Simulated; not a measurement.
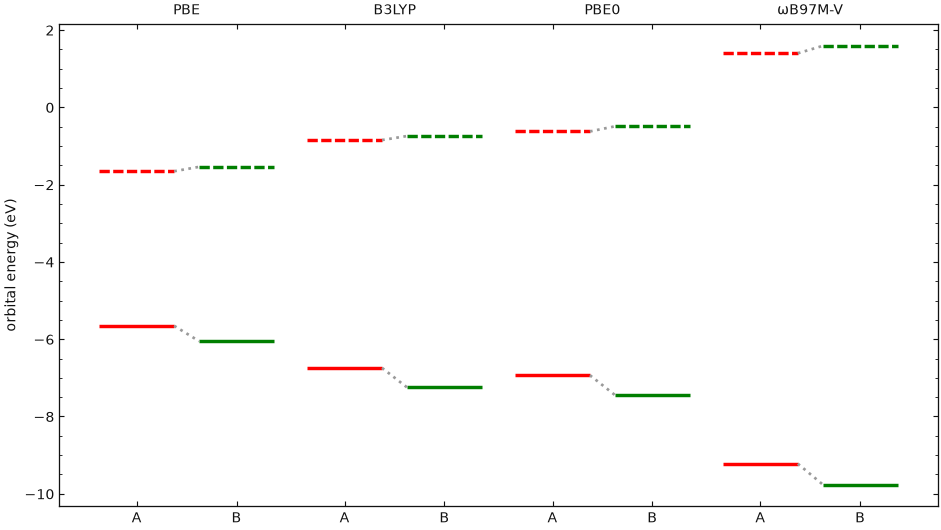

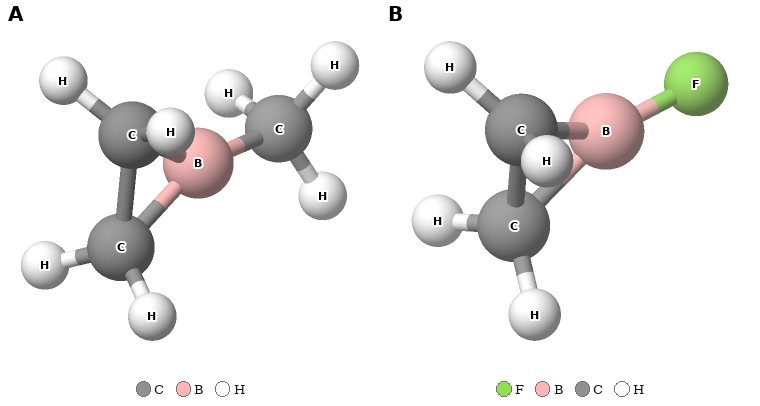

One change: A, C₃H₇B (SMILES CB1CC1), becomes B, C₂H₄BF (SMILES FB1CC1). CH₃ on B is replaced by F. HOMO (solid) and LUMO (dashed) computed in def2-TZVPP at PBE0-D4/def2-TZVP geometries, both minima by their frequencies, gas phase. Empty levels above zero depend strongly on the basis.

What does the change do to HOMO and LUMO?

Answer. PBE: the HOMO falls by 0.40 eV, the LUMO rises by 0.11 eV, and the separation goes from 4.00 to 4.51 eV. B3LYP: the HOMO falls by 0.50 eV, the LUMO rises by 0.10 eV, and the separation goes from 5.90 to 6.50 eV. PBE0: the HOMO falls by 0.51 eV, the LUMO rises by 0.13 eV, and the separation goes from 6.31 to 6.95 eV. ωB97M-V: the HOMO falls by 0.54 eV, the LUMO rises by 0.19 eV, and the separation goes from 10.62 to 11.35 eV.

Do the functionals agree on the effect?

Answer. They agree on the direction for both levels; the HOMO shift lies between −0.54 and −0.40 eV and the LUMO shift between 0.10 and 0.19 eV, while the separations themselves differ by up to 6.8 eV between functionals.
